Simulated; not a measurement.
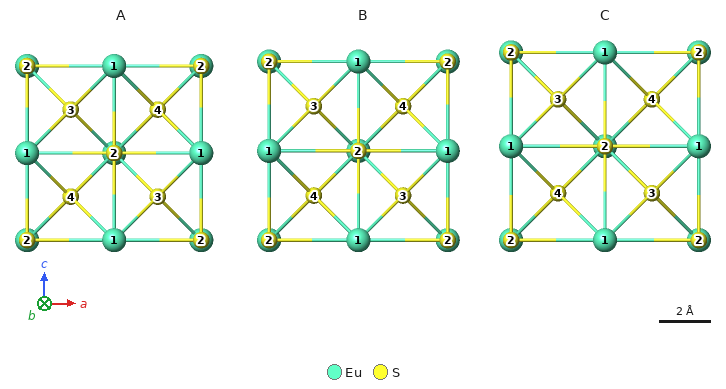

3 geometries from one relaxation of crystalline EuS3 (a generated structure, set up in Fm-3m) (coarse preliminary run), in shuffled order. The picture is a ball-and-stick view of the conventional cell (4 times the calculation's cell), seen along the b axis. Lengths and directions refer to the drawn axes.

The calculation used DFT PBE, scalar-relativistic, plane waves, PAW. Settings: plane-wave cutoff 420 eV; k-point mesh 4 × 4 × 4; occupations gaussian; smearing width 0.1 eV; collinear spin; cell and atoms relaxed; force threshold 0.04 eV/Å; at most 70 steps.

Order the frames from highest to lowest energy.

Answer. C, B, A. They are steps 0, 1, 4, at +156 meV per atom, +18.8 meV per atom relative to the last. No atom moves by more than 0.005 Å relative to the cell. Cell: a = b = c 7.417 → 6.880 Å (−7.2 %). Volume −20.2 %. Some distances before and after: Eu1–S2 3.709 → 3.440 Å, Eu1–S3 3.212 → 2.979 Å. The space group stays Fm-3m (No. 225). After 3 accepted moves (4 points after the start) the energy has fallen by 156 meV per atom. All forces vanish by symmetry, so only the cell relaxes. The pressure goes from −7.92 to −0.31 GPa. At 1 point the geometry stayed and the basis and grid were re-selected for the new cell (energy shift of 0.8 meV per atom at most each time). Cost: 14 s on 1 thread of Intel(R) Xeon(R) Platinum 8375C CPU @ 2.90GHz (Ice Lake) (shared host), peak memory 0.44 GiB.

Limits of the set-up: 4f states are treated without a Hubbard U.
